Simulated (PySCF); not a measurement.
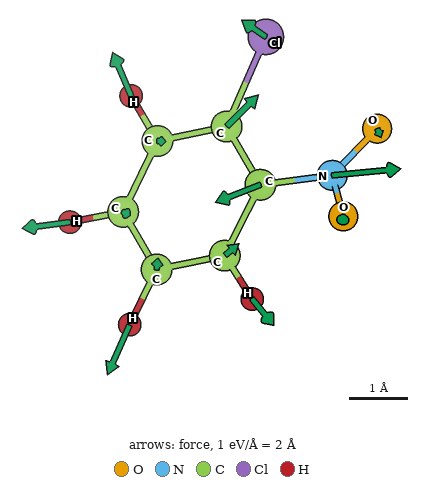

Starting geometry of C6H4ClNO2 with the computed forces as green arrows. The picture is a ball-and-stick view, seen at a tilt.

The start comes from GFN2-xTB.

These are results of PySCF, PBE0-D3(BJ)/def2-SVP geometry optimisation, gas phase, not measurements. 

Is this structure relaxed? If not, where do the atoms go?

It isn't relaxed: the largest force vector, on the N atom, is 0.69 eV/Å. The final displacements have little in common with the starting forces (cosine between the two patterns 0.26). The energy falls by 3.91 kJ/mol in 9 geometry steps. The atom that moves furthest after the best rigid fit is an O atom (0.16 Å). By element the largest moves are O 0.16 Å, Cl 0.05 Å, H 0.04 Å, N 0.02 Å, C 0.02 Å. Near-neighbour distances that change, for instance: C–N 1.445 → 1.468 Å, C–H 1.078 → 1.091 Å, C–C 1.382 → 1.391 Å, C–C 1.397 → 1.401 Å. Cost: 2.3 min on 1 thread of Arm Neoverse V1, on a shared host.
